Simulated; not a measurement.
# Bands of Y₂CF₂ along high-symmetry lines

A single layer of Y₂CF₂ with a hexagonal cell, 5.1 Å from its lowest to its highest nuclei, with a = 3.555 Å in the plane. The bands below were calculated with the PBE functional (a plane-wave cutoff of 420 eV and 6 × 6 × 1 k-points). Dots are the computed points. Zero is the top of the valence band.

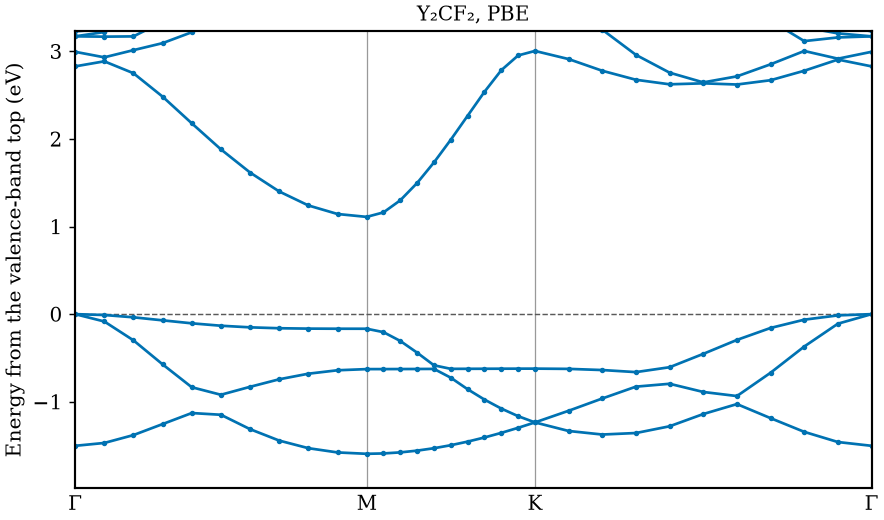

**Where on the path does the valence band peak?** At Γ.

**Where does the lowest empty state lie?** At M.

**Is the gap on this path direct, and how large is it?** Indirect, 1.11 eV; the smallest vertical gap is 1.28 eV.

Gaps from PBE tend to fall short of measured ones, often by a third or more.

Cost of the run (SCF and bands, PBE, Y2CF2, 5 atoms, k-mesh 6×6×1, cutoff 420 eV): 3.3 s of wall time on 4 threads of Arm Neoverse V1, shared host.
